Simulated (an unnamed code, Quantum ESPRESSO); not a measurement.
# 2H-MoSSe, 2 layers, AA' stacking: the dipole at a withheld member of a series

**Set-up.** Quantum ESPRESSO 7.5, PBE, GBRV ultrasoft. Cell and atoms are relaxed without a field with a D3(BJ) correction and then held. Sawtooth field with dipole correction, 17 Å of vacuum in the starting cell, Fermi-Dirac smearing of 0.002 Ry; bands along a path at each field. The series steps the field along the normal.

```
field along the normal  dipole (e Å)
                 0 V/Å        −0.070
              0.05 V/Å        −0.043
               0.1 V/Å        −0.016
               0.2 V/Å         0.038
               0.3 V/Å         0.091
```

To predict: What is the dipole at 0.4 V/Å?

By hand: The rows at 0.2 V/Å and 0.3 V/Å give a slope of (0.091 − (0.038))/(0.3 − (0.2)) = 0.53, so a straight line gives 0.144 e Å. A parabola through these and the row at 0.1 V/Å gives 0.143 e Å.

What the calculation gave: 0.145 e Å. The line misses by −0.001 and the parabola by −0.002 e Å. Both misses are under 5 % of the step from the nearer row.

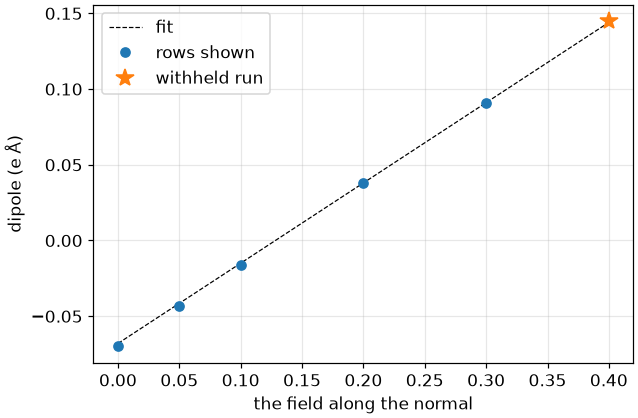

The rows shown, the fit and the withheld run.

Caveats: Ions are held; semilocal gaps are too small; in strong fields empty levels can belong to the vacuum; one stacking. Members without a usable value, or on the other side of zero field or charge, are not listed.

Measured cost of this study's runs, whether or not they are used above (PBE, MoSeS, 6 atoms), all on 4 MPI ranks of Arm Neoverse V1, shared host:

| program | run | k-mesh | cutoff | runs | wall time |
| --- | --- | --- | --- | --- | --- |
| Quantum ESPRESSO's pw.x | SCF | 12×12×1 | 40 Ry | 11 | 2.1 to 4.4 min each |
| Quantum ESPRESSO's pp.x | post-processing | – | – | 11 | 1.2 s each |
| Quantum ESPRESSO's pw.x | bands at fixed density | – | 40 Ry | 11 | 55 to 58 s each |

Each time is that of one step. Some steps read the files of earlier runs, which need not all be listed here.

[Logs are printed without paths, hosts, clocks, repeated set-up lines and the standing remarks that a program may print on its own settings, such as how far it seeks lower states.]
